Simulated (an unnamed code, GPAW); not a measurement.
# Screening of a field by HfO2 (111), 2 units, part 2 of 3

Wanted: the out-of-plane polarisability of HfO2 (111), 2 units.

GPAW 26.7.0 and the unnamed code; unnamed-code plane waves; layer without images along its normal, relaxation of atoms and in-plane cell (the session's first sound run).

So far. Step 2 (Relaxation): The relaxation lowered the energy of the cell by 0.454 eV.

## Step 3: Plane waves, PBE

With the geometry fixed, the planar mean of the potential gives the vacuum level on each side.

This step: GPAW, PAW setups; slab in vacuum (GPAW 26.7.0).

The cell differs from the one that the last finished run ended in (c 32.599 → 22.879 Å).

Contents of run.py:

```python
import json
import numpy as np
from ase import Atoms
from gpaw import GPAW, PW

slab = Atoms(
    ['O', 'Hf', 'O', 'O', 'Hf', 'O'],
    positions=[
        [1.70572, 0.98480, 9.00000],
        [0.00000, 1.96959, 9.89625],
        [0.00000, 0.00000, 10.72153],
        [0.00000, 1.96959, 12.15785],
        [0.00000, 0.00000, 12.98313],
        [1.70572, 0.98480, 13.87938]],
    cell=[[3.41143, -0.0, 0.0], [-1.70572, 2.95439, 0.0], [0.0, 0.0, 22.8794]],
    pbc=[True, True, False])

slab.calc = GPAW(mode=PW(500), xc='PBE', kpts={'size': (9, 9, 1), 'gamma': True},
                 occupations={'name': 'fermi-dirac', 'width': 0.05}, nbands='160%',
                 convergence={'density': 1e-05}, maxiter=200,
                 poissonsolver={'dipolelayer': 'xy'},
                 symmetry={'tolerance': 1e-3}, txt='slab.txt')
result = {}
energy = slab.get_potential_energy()
fermi = slab.calc.get_fermi_level()
v = slab.calc.get_electrostatic_potential().mean((0, 1)) - fermi
n = slab.calc.get_pseudo_density().mean((0, 1))
L = slab.cell[2, 2]
z = np.arange(len(v)) * L / len(v)
low, high = slab.positions[:, 2].min(), slab.positions[:, 2].max()
below, above = np.interp([low - 6.8, high + 6.8], z, v)
slopes = [np.interp(x, z, np.gradient(v, z)) for x in (low - 6.8, high + 6.8)]
eps = np.array([[slab.calc.get_eigenvalues(k, s) for k in range(len(slab.calc.get_ibz_k_points()))]
                for s in range(slab.calc.get_number_of_spins())]) - fermi
top, bottom = eps[eps < 0].max(), eps[eps > 0].min()
dipole = slab.get_dipole_moment()[2]
print(f'energy {energy:.4f} eV, Fermi level {fermi:.4f} eV, dipole {dipole:.5f} e A')
print(f'potential 6.8 A off the faces, from the Fermi level: lower {below:.4f} eV, upper {above:.4f} eV')
print(f'slope of the potential there: lower {slopes[0]:.5f}, upper {slopes[1]:.5f} eV/A')
print(f'nearest levels on the mesh: {top:.4f} and {bottom:.4f} eV')
print('magnetic moment', round(slab.get_magnetic_moment(), 3))
result.update(energy=energy, fermi=fermi, dipole=dipole, below=below, above=above, slopes=slopes, edges=[top, bottom],
              z=z.tolist(), v=v.tolist(), n=n.tolist(), positions=slab.positions.tolist(),
              forces=slab.get_forces(apply_constraint=False).tolist(), moments=slab.get_magnetic_moments().tolist())
json.dump(result, open('result.json', 'w'))
```

The run is started by

```sh
> OMP_NUM_THREADS=1 OPENBLAS_NUM_THREADS=1 python run.py
```

Log:

```text
energy -53.7435 eV, Fermi level -1.6803 eV, dipole -0.00019 e A
potential 6.8 A off the faces, from the Fermi level: lower 6.0232 eV, upper 6.0232 eV
slope of the potential there: lower -0.00082, upper 0.00082 eV/A
nearest levels on the mesh: -1.3683 and 3.1792 eV
magnetic moment 0.0
```

This step gave:

```yaml
dipole_along_the_normal: -1.88e-4 e·Å
levels_nearest_the_fermi_level_on_the_mesh: -1.368, 3.179 eV from the Fermi level
upper_work_function: 6.023 eV
lower_work_function: 6.023 eV
upper_ionisation_energy: 7.391 eV
```

Table of electrostatic potential energy of an electron (without an applied field's), less the Fermi level, planar mean by z:

```
z (Å)  electrostatic potential energy of an electron (without an applied field's), less the Fermi level, planar mean (eV)
    0                                                                                                                6.02
    1                                                                                                                6.02
    2                                                                                                                6.02
    3                                                                                                                6.02
    4                                                                                                                6.02
    5                                                                                                                6.02
    6                                                                                                                6.02
    7                                                                                                                5.99
    8                                                                                                                5.23
    9                                                                                                               -10.7
   10                                                                                                               -19.2
   11                                                                                                               -4.55
   12                                                                                                               -8.25
   13                                                                                                               -19.5
   14                                                                                                               -8.11
   15                                                                                                                5.49
   16                                                                                                                6.00
   17                                                                                                                6.02
   18                                                                                                                6.02
   19                                                                                                                6.02
   20                                                                                                                6.02
   21                                                                                                                6.02
   22                                                                                                                6.02
```

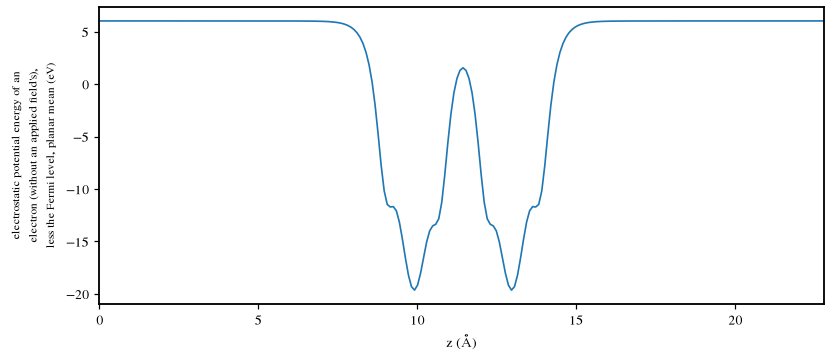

Electrostatic potential energy of an electron (without an applied field's), less the Fermi level, planar mean against z.

Pseudo valence density, planar mean against z:

```
z (Å)  pseudo valence density, planar mean (e/Å³)
  5.0                                      4.2e-6
  7.5                                     0.00944
 10.0                                        1.09
 12.5                                       0.907
 15.0                                      0.0349
 17.5                                      1.1e-5
```

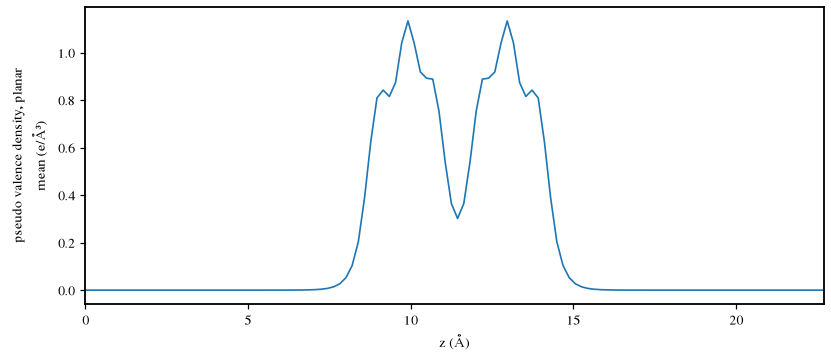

Pseudo valence density, planar mean, plotted against z.

Force by atom:

```
atom  x (eV/Å)  y (eV/Å)  z (eV/Å)    size
  O1    0.0000    0.0000   -0.0512  0.0512
 Hf2    0.0000    0.0000    0.0157  0.0157
  O3    0.0000    0.0000   -0.0939  0.0939
  O4    0.0000    0.0000    0.0938  0.0938
 Hf5    0.0000    0.0000   -0.0157  0.0157
  O6    0.0000    0.0000    0.0511  0.0511
```

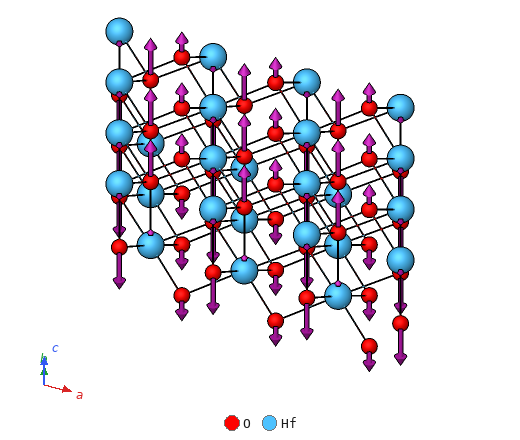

Force as arrows, the longest 0.0939 eV/Å. 3×3×1 cells are drawn. Some periodic images of atoms are drawn too.

The layer is gapped, so the Fermi level lies somewhere inside the gap, set by smearing and numerics, and these work functions are no property of the material; the band edges below the vacuum level are. The potential is flat to 8.2e-4 eV/Å where it is read, so the vacuum is wide enough. The geometry is the other program's minimum; here the largest force on a free atom is 0.094 eV/Å.

## Step 4: In a field

A uniform field along the normal polarises the slab; the atoms stay fixed, so this is the electronic response alone.

Changes to run.py since step 3:

```diff
@@ -4,2 +4,3 @@
 from gpaw import GPAW, PW
+from gpaw.external import ConstantElectricField
 
@@ -21,2 +22,3 @@
                  poissonsolver={'dipolelayer': 'xy'},
+                 external=ConstantElectricField(-0.2, [0, 0, 1]),
                  symmetry={'tolerance': 1e-3}, txt='slab.txt')
```

Log:

```text
energy -53.7495 eV, Fermi level -1.1191 eV, dipole -0.06012 e A
potential 6.8 A off the faces, from the Fermi level: lower 4.9229 eV, upper 6.0021 eV
slope of the potential there: lower -0.00083, upper 0.00082 eV/A
nearest levels on the mesh: -1.9236 and 2.6091 eV
magnetic moment 0.0
```

This step gave:

- dipole along the normal: -0.06012 e·Å
- levels nearest the Fermi level on the mesh: -1.924, 2.609 eV from the Fermi level
- potential below the slab, the applied field's own ramp left out: 4.923 eV from the Fermi level
- potential above the slab, the applied field's own ramp left out: 6.002 eV from the Fermi level

The electrostatic potential energy of an electron (without an applied field's), less the Fermi level, planar mean by z:

```
z (Å)  electrostatic potential energy of an electron (without an applied field's), less the Fermi level, planar mean (eV)
  0.0                                                                                                                5.46
  2.5                                                                                                                4.92
  5.0                                                                                                                4.92
  7.5                                                                                                                4.77
 10.0                                                                                                               -20.0
 12.5                                                                                                               -14.5
 15.0                                                                                                                5.44
 17.5                                                                                                                6.00
 20.0                                                                                                                6.00
 22.5                                                                                                                5.96
```

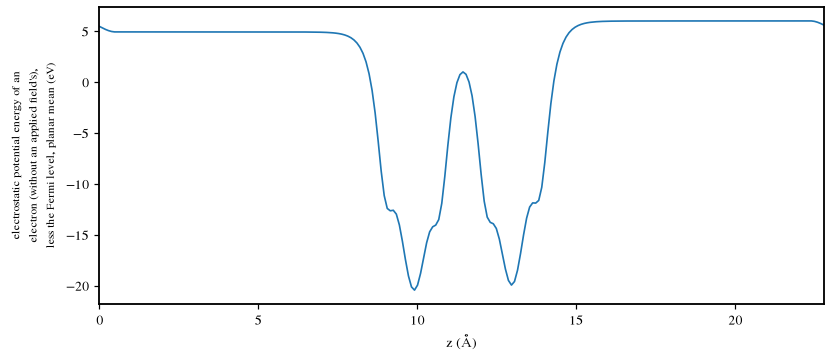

Electrostatic potential energy of an electron (without an applied field's), less the Fermi level, planar mean against z.

Force by atom:

```
atom  x (eV/Å)  y (eV/Å)  z (eV/Å)   size
  O1     0.000     0.000     0.040  0.040
 Hf2     0.000     0.000    -0.173  0.173
  O3     0.000     0.000     0.003  0.003
  O4     0.000     0.000     0.190  0.190
 Hf5     0.000     0.000    -0.203  0.203
  O6     0.000     0.000     0.143  0.143
```

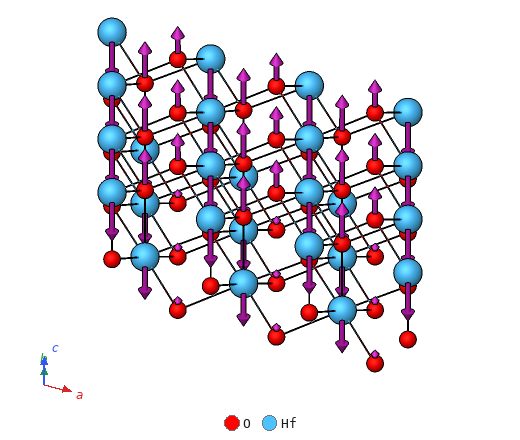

Force as arrows, the longest 0.203 eV/Å. 3×3×1 cells are drawn. Some periodic images of atoms are drawn too.

The dipole is now -0.0601 e Å, against -1.9e-4 in the run without a field.

## Step 5: Field on

Changes to run.py since step 4:

```diff
@@ -22,3 +22,3 @@
                  poissonsolver={'dipolelayer': 'xy'},
-                 external=ConstantElectricField(-0.2, [0, 0, 1]),
+                 external=ConstantElectricField(-0.1, [0, 0, 1]),
                  symmetry={'tolerance': 1e-3}, txt='slab.txt')
```

Log:

```text
energy -53.7450 eV, Fermi level -1.1607 eV, dipole -0.03006 e A
potential 6.8 A off the faces, from the Fermi level: lower 5.2339 eV, upper 5.7735 eV
slope of the potential there: lower -0.00083, upper 0.00082 eV/A
nearest levels on the mesh: -1.8865 and 2.6573 eV
magnetic moment 0.0
```

This step gave:

```yaml
dipole_along_the_normal: -0.03006 e·Å
levels_nearest_the_fermi_level_on_the_mesh: -1.886, 2.657 eV from the Fermi level
potential_below_the_slab_the_applied_field_s_own_ramp_left_out: 5.234 eV from the Fermi level
potential_above_the_slab_the_applied_field_s_own_ramp_left_out: 5.774 eV from the Fermi level
```

The electrostatic potential energy of an electron (without an applied field's), less the Fermi level, planar mean by z:

```
z (Å)  electrostatic potential energy of an electron (without an applied field's), less the Fermi level, planar mean (eV)
    0                                                                                                                5.50
    2                                                                                                                5.23
    4                                                                                                                5.23
    6                                                                                                                5.23
    8                                                                                                                4.45
   10                                                                                                               -19.9
   12                                                                                                               -8.73
   14                                                                                                               -8.42
   16                                                                                                                5.75
   18                                                                                                                5.77
   20                                                                                                                5.77
   22                                                                                                                5.77
```

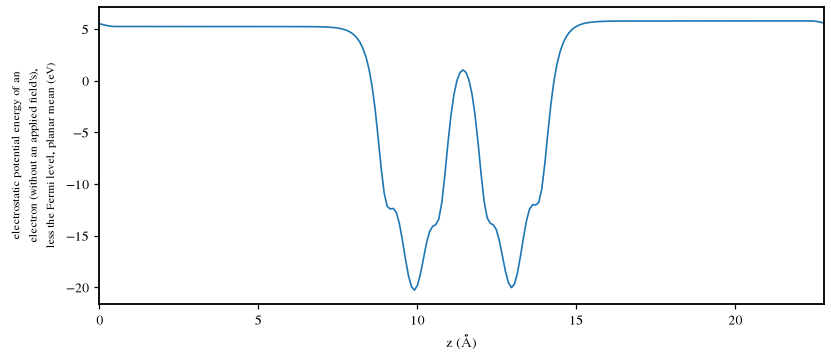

Electrostatic potential energy of an electron (without an applied field's), less the Fermi level, planar mean, plotted against z.

Force by atom:

```
atom  x (eV/Å)  y (eV/Å)  z (eV/Å)   size
  O1     0.000     0.000    -0.005  0.005
 Hf2     0.000     0.000    -0.078  0.078
  O3     0.000     0.000    -0.045  0.045
  O4     0.000     0.000     0.142  0.142
 Hf5     0.000     0.000    -0.109  0.109
  O6     0.000     0.000     0.097  0.097
```

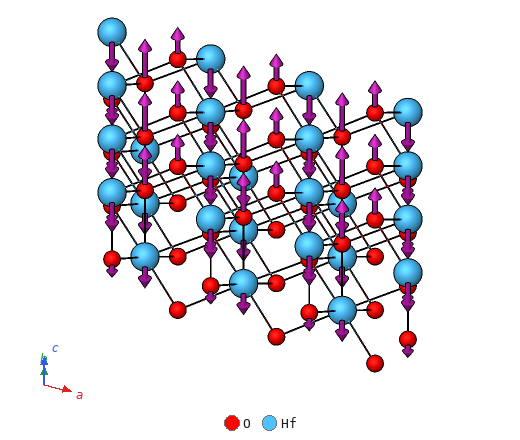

Force as arrows, the longest 0.142 eV/Å. 3×3×1 cells are drawn. Some periodic images of atoms are drawn too.

The dipole is now -0.0301 e Å, against -1.9e-4 in the run without a field.

## Step 6: Field on

Changes to run.py since step 5:

```diff
@@ -22,3 +22,3 @@
                  poissonsolver={'dipolelayer': 'xy'},
-                 external=ConstantElectricField(-0.1, [0, 0, 1]),
+                 external=ConstantElectricField(-0.05, [0, 0, 1]),
                  symmetry={'tolerance': 1e-3}, txt='slab.txt')
```

Log:

```text
energy -53.7439 eV, Fermi level -1.1750 eV, dipole -0.01503 e A
potential 6.8 A off the faces, from the Fermi level: lower 5.3830 eV, upper 5.6528 eV
slope of the potential there: lower -0.00083, upper 0.00082 eV/A
nearest levels on the mesh: -1.8733 and 2.6733 eV
magnetic moment 0.0
```

The electrostatic potential energy of an electron (without an applied field's), less the Fermi level, planar mean by z:

```
z (Å)  electrostatic potential energy of an electron (without an applied field's), less the Fermi level, planar mean (eV)
  0.0                                                                                                                5.52
  2.5                                                                                                                5.38
  5.0                                                                                                                5.38
  7.5                                                                                                                5.23
 10.0                                                                                                               -19.8
 12.5                                                                                                               -14.6
 15.0                                                                                                                5.11
 17.5                                                                                                                5.65
 20.0                                                                                                                5.65
 22.5                                                                                                                5.64
```

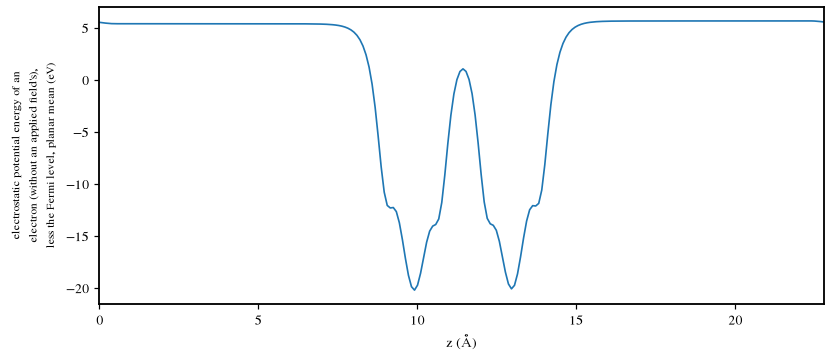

Electrostatic potential energy of an electron (without an applied field's), less the Fermi level, planar mean, plotted against z.

## Step 7: In a field

Changes to run.py since step 6:

```diff
@@ -22,3 +22,3 @@
                  poissonsolver={'dipolelayer': 'xy'},
-                 external=ConstantElectricField(-0.05, [0, 0, 1]),
+                 external=ConstantElectricField(0.05, [0, 0, 1]),
                  symmetry={'tolerance': 1e-3}, txt='slab.txt')
```

Log:

```text
energy -53.7439 eV, Fermi level -1.1750 eV, dipole 0.01503 e A
potential 6.8 A off the faces, from the Fermi level: lower 5.6528 eV, upper 5.3830 eV
slope of the potential there: lower -0.00082, upper 0.00083 eV/A
nearest levels on the mesh: -1.8733 and 2.6733 eV
magnetic moment 0.0
```

(Continued in part 3 of 3.)

[Logs are printed without paths, hosts, clocks, repeated set-up lines and the standing remarks that a program may print on its own settings, such as how far it seeks lower states.]

[Hosts, paths, dates, database ids (printed as entryN), source tags and the programs' standing remarks are cut or masked in the printed files.]
